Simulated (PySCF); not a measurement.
**Al2Cl6 ((Cl2Al-mu-Cl)2): density, localisation and related maps**

Input file:

```
{"job": {"kind": "nmr", "xc": "PBE0", "basis": {"default": "pcSseg-1", "Al": "pcSseg-2"}}, "charge": 0, "multiplicity": 1}
Al     0.234120     1.570058    -0.068794
Cl     2.117408     2.285095    -0.590401
Cl    -1.391447     2.799192     0.356737
Cl     0.441737    -0.011367     1.558711
Al    -0.198042    -1.590055     0.048110
Cl    -2.084936    -2.293877     0.574366
Cl     1.415365    -2.834235    -0.380932
Cl    -0.395995    -0.010471    -1.581517
```

Run with:

```sh
OMP_NUM_THREADS=1 python probes_run.py task.json out
```

Geometry: PBE0-D3(BJ)/def2-SVP.

These are results of PBE0/pcSseg-1 Al:pcSseg-2, SCF density, gas phase, non-relativistic (PySCF), not measurements.

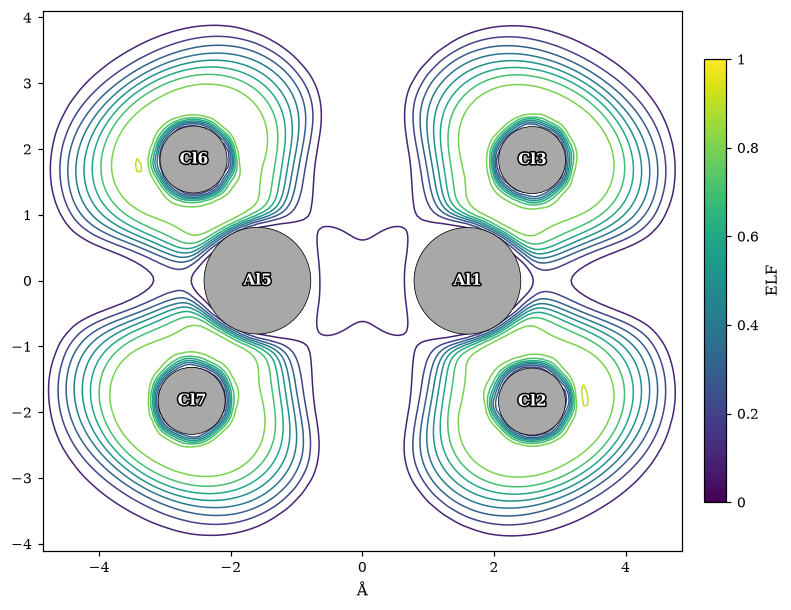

Figure 1. Electron localisation function on the plane of atoms Cl2, Al1 and Cl3. Grey discs cover the atomic cores.

What does the map show?

- The section cuts through Al and Cl sites.
- Al–Cl (2.08 Å): the ELF peaks at about 0.85 in the valence shell of Cl, 0.9 Å from its nucleus, and is about 0.85 at the midpoint.
- The ELF also peaks beside Cl2, Cl7, Cl6 and Cl3, away from the bonds: lone-pair regions.

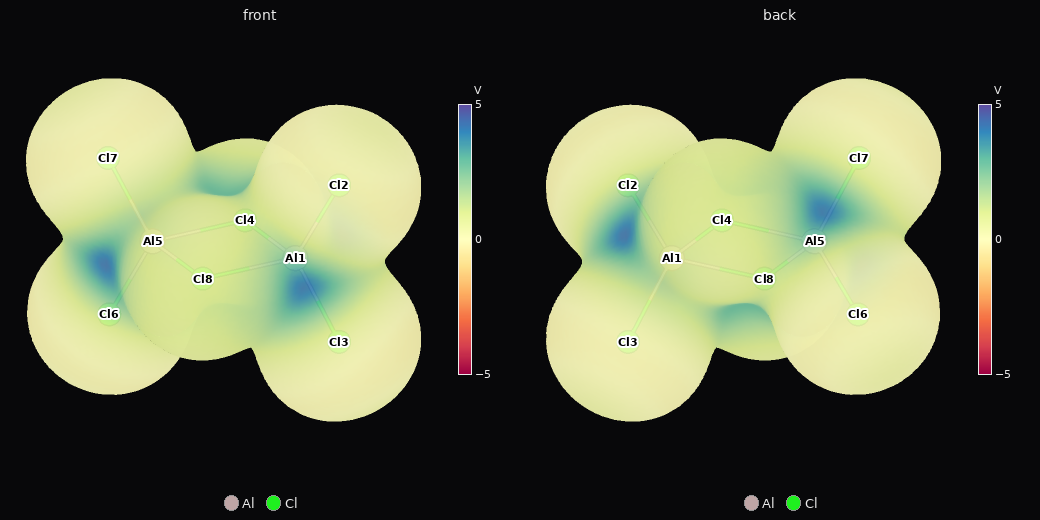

Figure 2. The electrostatic potential painted on the density surface at 0.004 e/bohr³, seen from the front and from behind; red is negative and blue positive.

Which sites attract a positive test charge, and which a negative one?

A positive charge is drawn to the negative regions and a negative charge to the positive ones. The most negative region (about −0.2 V) lies over Cl2, Cl3, Cl6 and Cl7, the most positive (about +4.1 V) over Al1 and Al5.

How polar is the molecule by this calculation?

Its dipole moment is 0.02 D.

Timing: the PBE0/pcSseg-1 Al:pcSseg-2 NMR shielding run behind this (8 atoms in its input) took 2.4 min (wall time) on one thread of AMD EPYC, with a peak memory of 1.3 GiB. The host was shared with other jobs.
